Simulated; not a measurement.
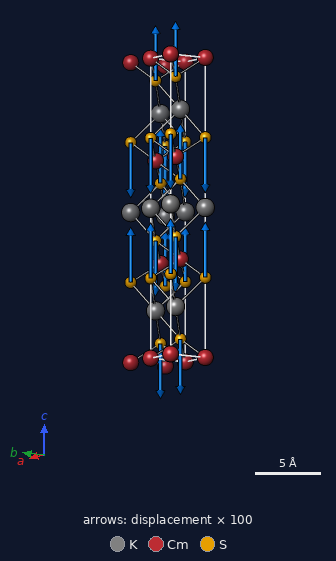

This is a relaxation of a crystal of KCmS$_{2}$ (built on the NaFeO2 type) (coarse preliminary run). The starting structure is drawn; blue arrows show the displacements (the part carried along by the change of the cell is left out), magnified 100 times.

A ball-and-stick model of the conventional cell (3 times the calculation's cell), repeated 2 × 1 × 1 with one cell outlined, seen from a free direction. Lengths and directions refer to the drawn axes.

Method: DFT PBE, scalar-relativistic, plane waves, PAW. Settings: plane-wave cutoff 420 eV; k-point mesh 6 × 6 × 6; occupations gaussian; smearing width 0.05 eV; collinear spin; cell relaxed at fixed volume; force threshold 0.04 eV/Å; at most 40 steps.

Q: Which element moves most?

A: Sulfur: up to 0.043 Å, against 0.000 Å for potassium.

Q: Describe the change and its energy.

A: After 2 accepted moves (3 points after the start) the energy has fallen by 12.1 meV per cell of the calculation. Largest force component: 0.27 eV/Å at the start, 0.00034 eV/Å at the end. The pressure goes from −3.72 to −3.23 GPa. At 1 point the geometry stayed and the basis and grid were re-selected for the new cell (energy shift of less than 0.05 meV per cell of the calculation at most each time). The largest moves relative to the cell, 0.043 Å, are those of S atoms. K and Cm stay in place. The drawn cell changes at constant volume: a = b 4.258 → 4.266 Å (+0.2 %), c 23.186 → 23.094 Å (−0.4 %). Some distances before and after: K–S 3.380 → 3.407 Å, Cm–S 2.903 → 2.881 Å. The space group stays R-3m (No. 166). The run may lie on a higher electronic state than the lowest, so the end point isn't shown to be the ground-state structure.

A run of the PBE fixed-volume relaxation behind this (4 atoms in its input) took 30 s of wall time on 2 threads of Arm Neoverse V1, with a peak memory of 0.54 GiB. The command was `dft run input.yaml --threads 2 --pin off --max-ram 3072MiB --backend cpu --events-out ev --progress --plain --runs-dir out`. The host was shared, so the time is rough. The program was a development build.
